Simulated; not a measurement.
**Single-point calculation, with input and output: BeIr**

- system: BeIr (Pmma, 4 atoms in the cell)
- method: DFT PBE, scalar-relativistic, plane waves, PAW, no spin polarisation

The structure was built on a prototype by a generator; it need not be a known phase. It belongs to a series of runs on one base structure; here: AuCd (B19) type (Pmma, No. 51). Figures and captions count atoms from 1; the log counts them from 0 in places.

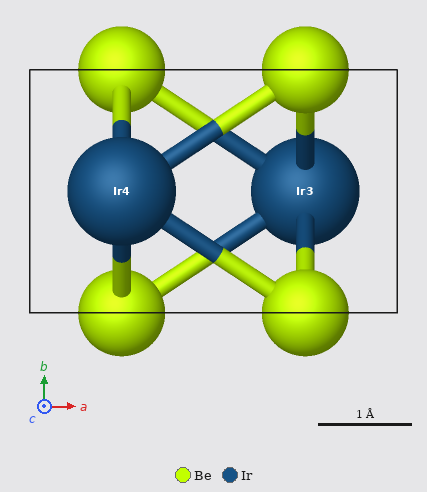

Figure 1. The input geometry (ball-and-stick view of the cell of the calculation, along the c axis; atoms are numbered from 1 in the order of the input).

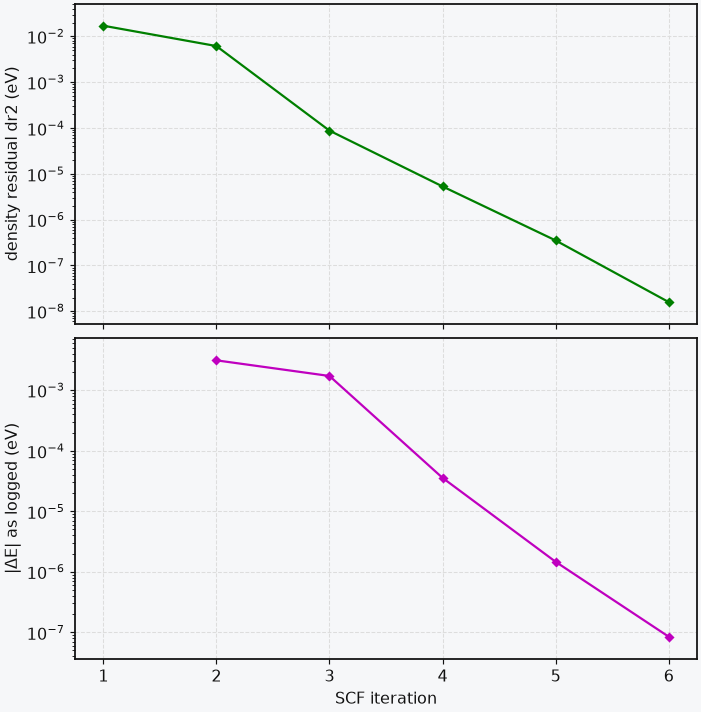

Figure 2. Convergence of the self-consistent field: density residual dr2 and size of the energy change against the SCF iteration. The residual falls at every step.

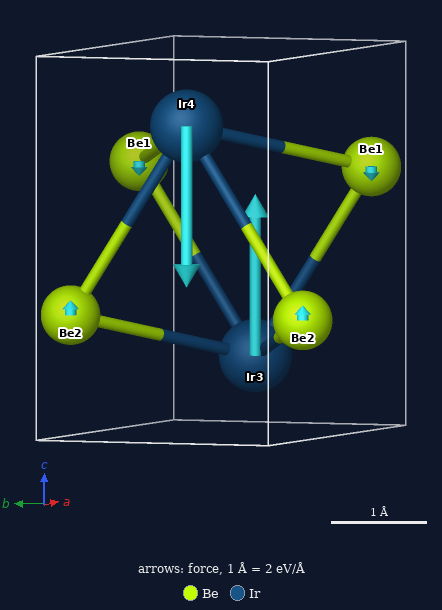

Figure 3. Forces on the atoms as teal arrows (ball-and-stick view of the cell of the calculation, seen at an oblique angle; atoms are numbered from 1 in the order of the input). The largest act on Ir3, Ir4 (3.41 eV/Å). The geometry is not a stationary point of this energy.

The input that produced these results follows, with the program's output.

### Input
```yaml
crystal:
  lattice:
    - [3.9656692312, 0.0, 0.0]
    - [0.0, 2.6243399324, 0.0]
    - [0.0, 0.0, 4.04898161]
  atoms:
    - { symbol: Be, position: [0.75, 0.0, 0.687] }
    - { symbol: Be, position: [0.25, 0.0, 0.313] }
    - { symbol: Ir, position: [0.75, 0.5, 0.188] }
    - { symbol: Ir, position: [0.25, 0.5, 0.812] }
basis:
  ecutwfc: 420
kpoints:
  mp_grid: { grid: [4, 6, 4] }
hamiltonian:
  xc: pbe
scf:
  occupations: { method: gaussian, width: 0.1 }
  lower_state_search: "off"
output:
  forces: true
  stress: true
  eigenvalues: true
```

Command:
```bash
dft run input.yaml --threads 1 --pin off --max-ram 2560MiB --backend cpu --events-out ev --progress --plain --runs-dir out
```

### Output
```
Engine: dft, aarch64-unknown-linux-gnu
Pseudopotentials: kind: paw
Pseudopotential: Be, paw, valence charge 2, recommended cutoff 420 eV (normal), Be.paw
Pseudopotential: Ir, paw, valence charge 17, recommended cutoff 420 eV (normal), Ir.paw
Functional definition: PBE
  parameter kappa = 0.804
  parameter beta = 0.06672455060314922
  exchange = pbe_x(kappa = kappa, mu = beta*pi^2/3)
  correlation = pbe_c(beta = beta)
Crystal: 4 atoms, lattice volume = 42.139 Å³
Basis set: ecut = 420 eV, 817 PW (Γ), exchange–correlation on 54×36×60 points (8 copies of the dense FFT grid, shifted against one another)
Bands: 23, of which v1, the nominal top of the filled ones, is band 19 counted from 1 (18 counted from 0)
Symmetry: 8 space group operations
Space group: Pmma (ITA 51), of the structure as read, at distance tolerance 3.5e-5 Å
k-points: 36 of 96
Non-local potential: Be, projectors of the file, l = 0: 2, l = 1: 2, l = 2: 1
Non-local potential: Ir, projectors of the file, l = 0: 3, l = 1: 2, l = 2: 2, l = 3: 1
PAW form: soft (Blöchl's): semilocal exchange-correlation on the pseudo side does not see the compensation charge
PAW one-centre angular grid: Be, 110 points (default); XC on 64 Gauss nodes
PAW one-centre angular grid: Ir, 590 points (default); XC on 64 Gauss nodes
Initial density: superposition of atomic densities (neutral atoms: chi_scale 0, normalization atom), corrected by the library's trained network
Initial wavefunctions: pseudopotential atomic-orbital guess
Functional: x = pbe(κ = 0.804, μ = 0.2195149727645171), c = pbe(β = 0.06672455060314922)
SCF iter   1: F=—  HF=-24057.462034 eV  |F-HF|=—  |Δ(HF+E_count)|=         —  Δρ=1.05e-2  dr2=1.71e-2  ethr=1.77e-3  ⟨swp⟩=5.1  Hψ=3498  notcnv=0
preconditioner: auto → Kerker (q_TF=auto, 2.682 Å⁻¹)  [metal: Δε(μ)=0.057 eV  Ē_g=7.791 eV  σ=0.100 eV  W_gap=0.29  n_scr=10 (ndim 8)  ℏωp=26.8 eV  f_vac=0.000  D(μ)=0.69/eV (n_scr^D=4)]
SCF iter   2: F=—  HF=-24057.458917 eV  |F-HF|=—  |Δ(HF+E_count)|=   3.12e-3  Δρ=6.00e-3  dr2=6.15e-3  ethr=4.50e-5  ⟨swp⟩=1.1  Hψ=1118  notcnv=0
SCF iter   3: F=—  HF=-24057.457195 eV  |F-HF|=—  |Δ(HF+E_count)|=   1.72e-3  Δρ=5.43e-4  dr2=8.77e-5  ethr=1.62e-5  ⟨swp⟩=2.9  Hψ=1375  notcnv=0
SCF iter   4: F=—  HF=-24057.457231 eV  |F-HF|=—  |Δ(HF+E_count)|=   3.56e-5  Δρ=1.16e-4  dr2=5.31e-6  ethr=2.31e-7  ⟨swp⟩=2.1  Hψ=1188  notcnv=0
SCF iter   5: F=—  HF=-24057.457229 eV  |F-HF|=—  |Δ(HF+E_count)|=   1.46e-6  Δρ=3.17e-5  dr2=3.52e-7  ethr=1.40e-8  ⟨swp⟩=2.3  Hψ=1317  notcnv=0
SCF iter   6: F=-24057.457229 eV  HF=-24057.457229 eV  |F-HF|=7.83e-9  |Δ(HF+E_count)|=   8.44e-8  Δρ=5.74e-6  dr2=1.59e-8  ethr=2.63e-10  ⟨swp⟩=5.7  Hψ=3167  notcnv=0
SCF 1 converged in 6 iterations: F = -24057.457229 eV  dr2 = 1.59e-8
  greatest PAW one-centre occupation: 1.000 electrons in one spin orbital (limit 2), on the Ir atom at site 3 (counted from 0), in its partial waves of l = 0
SCF converged after 6 iterations
Free energy (F): -24057.457229 eV
Harris-Foulkes:  -24057.457229 eV  (|F-HF|=7.83e-9)
Internal energy: -24057.453681 eV  (E = F + TS)
E sigma→0 (E₀):  -24057.455455 eV
Entropy (-TS):   -0.003548 eV (-0.887 meV/atom)
Fermi energy:    19.980457 eV
--- Per-component energies (eV) ---
  E_band       = -285.150627
  E_kinetic    = 1297.015350
  E_local      = -3010.760410  (includes V_loc(G=0)·N_el)
  E_nonlocal   = 155.418991
  E_hartree    = 1194.123787
  E_xc         = -579.160773
  E_vxc        = -646.737809  (∫ρ·V_xc dr)
  E_paw        = -18567.177291  (= ΣΔE_a)
  E_vpaw       = -468.331578  (= ΣTr[D̂ρ^β])
  E_aug_tail   = 0.000091  (compensation charges beyond the density's cutoff)
  E_ewald      = -4546.913425
  E_smearing   = -0.003548  (= −TS)
  E_closure    = -0.000000  (closes the sum)
  Σ components = -24057.457229   (vs F -24057.457229, Δ=0.00e0)
--- Forces (eV/Å), atoms counted from 1 ---
  atom   1  Be     0.00000000     0.00000000    -0.31375103
  atom   2  Be     0.00000000     0.00000000     0.31375103
  atom   3  Ir     0.00000000     0.00000000     3.41008811
  atom   4  Ir     0.00000000     0.00000000    -3.41008811
  max |Σ_I F_I| component: 4.44e-16 eV/Å
--- Stress (GPa, compression-positive) ---
       23.998377       0.000000       0.000000
        0.000000      35.330973       0.000000
        0.000000       0.000000       9.605647
  P = ⅓ Tr σ = 22.9783 GPa (229.783 kbar)
--- Band table (eV; the first three rows and the last of 36) ---
  k-point 0: bands = ["-72.1288", "-72.0593", "-29.4182", "-29.2476", "-28.9145", "-28.8271", "-28.6958", "-28.6008", "9.0142", "12.7161", "14.0997", "14.3789", "14.7517", "16.9941", "18.1453", "18.3611", "18.7322", "19.9076", "20.0269", "20.5383", "21.0305", "23.0529", "27.2677"]
  k-point 1: bands = ["-72.1279", "-72.0602", "-29.4071", "-29.2299", "-28.9359", "-28.8390", "-28.6934", "-28.6031", "9.6452", "12.9335", "13.8798", "14.4763", "14.6794", "16.3315", "16.9616", "18.4598", "18.7301", "19.4770", "19.5715", "20.4040", "21.2379", "24.7002", "26.5708"]
  k-point 2: bands = ["-72.1269", "-72.0612", "-29.3954", "-29.2092", "-28.9602", "-28.8513", "-28.6909", "-28.6054", "10.9689", "11.8359", "14.1085", "14.5006", "15.4647", "15.6852", "15.7420", "18.3936", "18.5735", "18.8919", "19.0120", "20.2551", "22.3961", "25.2986", "25.6669"]
  k-point 35: bands = ["-72.0589", "-72.0589", "-29.3127", "-29.3127", "-29.2419", "-29.2419", "-28.7706", "-28.7706", "12.6772", "12.6772", "15.0434", "15.0434", "16.8883", "16.8883", "17.8620", "17.8620", "18.3229", "18.3229", "19.8163", "19.8163", "22.1683", "22.1683", "26.9480"]
```

### Key numbers

| quantity | value |
| --- | --- |
| outcome | converged |
| space group (tolerance 0.01 Å) | Pmma (51) |
| electrons treated | 38 |
| free energy | −24057.4572 eV |
| Fermi energy | 19.980 eV |
| gap on the k-point mesh | none (metallic) |
| pressure | 22.98 GPa |
| largest force (length of the vector) | 3.410 eV/Å |
| hardware | 1 thread of Arm Neoverse V1, 24 GiB of memory available, shared host |
| wall time | 2 s |
| peak memory | 0.3 GiB |

### Notes

Spin–orbit coupling is left out, which matters for Ir.
